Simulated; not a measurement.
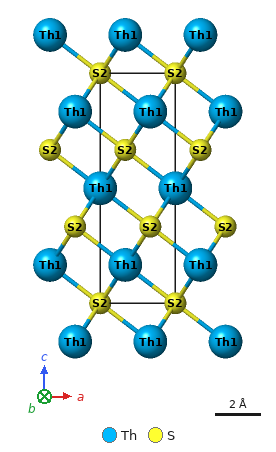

This is the input geometry for a relaxation of solid ThS (built on the CuPt type) (coarse preliminary run). A ball-and-stick model of the conventional cell (3 times the calculation's cell), seen along the b axis. Lengths and directions refer to the drawn axes.

Case: volume 22.537 Å^3/atom.

Theory: DFT PBEsol, scalar-relativistic, plane waves, PAW.

Input
```yaml
crystal:
  lattice:
    - [1.9459656755, 1.1235038066, 3.4361699726]
    - [-1.9459656755, 1.1235038066, 3.4361699726]
    - [0.0, -2.2470076132, 3.4361699726]
  atoms:
    - { symbol: Th, position: [0.5, 0.5, 0.5] }
    - { symbol: S, position: [0.0, 0.0, 0.0] }
basis:
  ecutwfc: 420
  ecutrho_ratio: 4
kpoints:
  mp_grid: { grid: [8, 8, 8] }
hamiltonian:
  xc: pbesol
scf:
  occupations: { method: gaussian, width: 0.05 }
output:
  forces: true
  stress: true
  eigenvalues: true
relax:
  f_tol: 0.01
  max_steps: 40
  cell: { stress_tol: 0.1, fix: [volume] }
```

Question: What does the optimiser find from here?

Answer: The atoms keep their places relative to the cell (all moves are under 0.005 Å). The drawn cell changes at constant volume: a = b 3.892 → 3.914 Å (+0.6 %), c 10.309 → 10.193 Å (−1.1 %). The space group stays R-3m (No. 166). The energy falls by 0.2 meV per atom in 2 accepted moves (3 points after the start). All forces vanish by symmetry, so only the cell relaxes. The pressure goes from 0.06 to 0.16 GPa. At 1 point the geometry stayed and the basis and grid were re-selected for the new cell (energy shift of less than 0.05 meV per atom at most each time). The run took roughly 24 core-seconds on a shared host.

Final geometry:

```xyz
2
Lattice="1.9570 1.1299 3.3975 -1.9570 1.1299 3.3975 0.0000 -2.2598 3.3975" Properties=species:S:1:pos:R:3 pbc="T T T"
Th    0.0000    0.0000    5.0963
S     1.9570   -1.1299    6.7951
```

The end point in the same view:

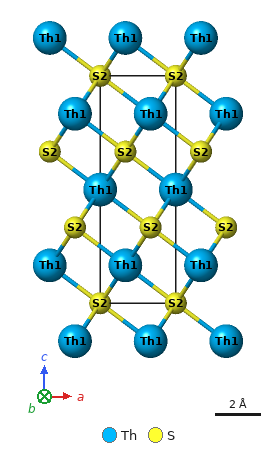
